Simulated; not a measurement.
```xyz
9
charge 0, multiplicity 1
O     0.6279    1.2688    0.6513
S     1.0459   -0.1482    1.2038
O     0.8252   -1.1285    0.1982
O     2.2697    0.0101    1.8940
C    -0.2736   -0.3808    2.4768
F    -1.4642   -0.3176    1.8934
F    -0.1210   -1.5672    3.0344
F    -0.1917    0.5581    3.4002
H     0.0383    1.1557   -0.1086
```

What structure does this define?

The molecule is CHF3O3S. The point group is C1. Coordination: 1 O bent; 1 S tetrahedral; 1 C tetrahedral.

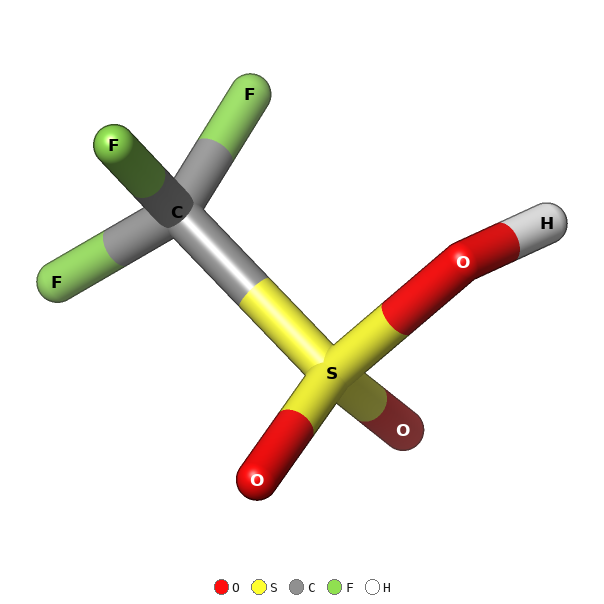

Figure made from data computed with an electronic-structure code.

Run time: the r2SCAN-D4/def2-TZVPPD run behind this (9 atoms in its input) needed 1.6 s of wall time on one NVIDIA H100 GPU, with 6 threads (processor not recorded). The GPU was shared, and the program was a development build.
